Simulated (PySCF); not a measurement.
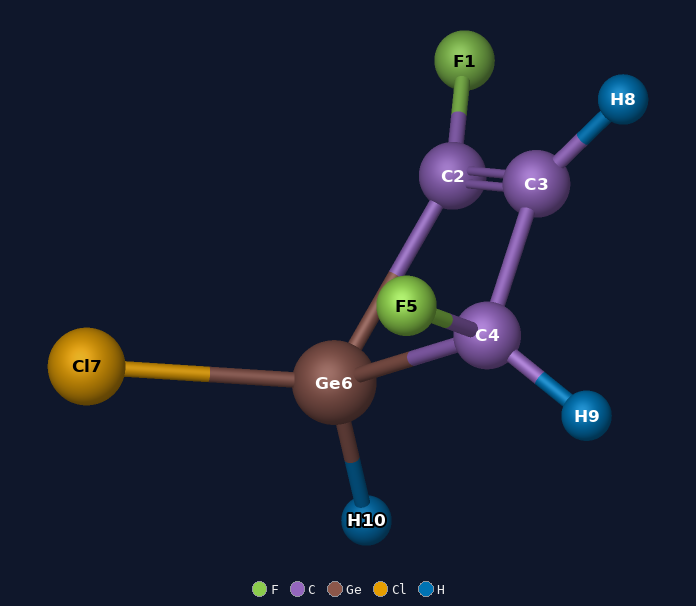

The computed structure is the end point of a GFN2-xTB optimisation. No frequency run is at hand to confirm it as a minimum. Properties computed with B3LYP/pcJ-1 (pcSseg-1 on Ge) indirect spin-spin coupling, non-relativistic, gas phase (PySCF 2.14.0). Isotopes: 13C, 19F, 1H.

Give the spin–spin coupling constants of these pairs, with the number of bonds between them: F1/C3, F5/H9, F1/C4, C2/F5, F5/H8.

```
  pair  bonds apart  J (Hz)
F1, C3            2    −7.1
F5, H9            2    62.2
F1, C4            3    37.1
C2, F5            3    28.2
F5, H8            3     3.9
```

Density functionals are unreliable for couplings to fluorine, so those rows may be far off.

The geometry is semi-empirical. Around Ge such bond lengths and angles can be off by a tenth of an ångström or more and by several degrees, and values that hang on the shape move with them.

Cost: the PySCF run behind this (10 atoms in its input) took 68 s on one thread of Arm Neoverse V2, with a peak memory of 0.99 GiB. The host was shared with other jobs.
